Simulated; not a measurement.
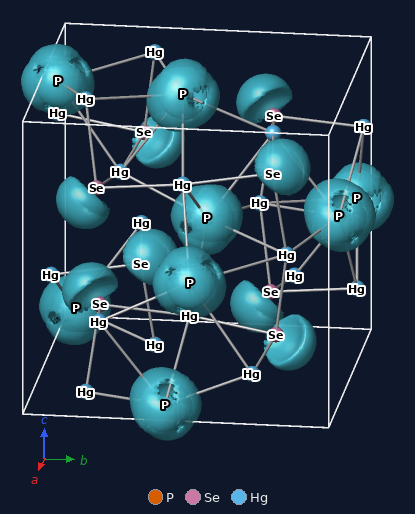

*Hg$_{3}$P$_{2}$Se$_{2}$. Isosurface of the electron localisation function at 0.8 (cyan), seen at an oblique angle. Only the valence region is drawn (cores and ρ < 0.01 e/Å³ removed). Sticks mark near contacts.*

Space group I2₁3; built by placing these elements on a known structure type; not relaxed (largest force 1.1 eV/Å); computed pressure about 2 GPa in this cell.

All numbers below come from an electronic-structure code, DFT, PAW plane waves, r2SCAN.

> What do the ELF domains correspond to?

At this value the surface marks out eight lobes on Se, pointing away from the bonds (lone pairs) and eight regions wrapped around P (the valence shell of each), counted in one cell of 28 atoms. Any copies at cell faces, edges or corners count once.

Values along some short contacts:
Hg–Se (2.54 Å): the ELF is about 0.40 at the midpoint and 0.25 at its lowest between the atoms. Hg–P (2.78 Å): the ELF peaks at about 0.85 in the valence shell of P, 0.8 Å from its nucleus, and drops to about 0.25 between the two atoms.

The run behind this (14 atoms in its input) took 4.6 min of wall time on one thread (processor not recorded). Command: `dft run input.yaml --threads 1 --pin off --max-ram 2560MiB --backend cpu --events-out ev --progress --plain --runs-dir out`. The program was a development build.
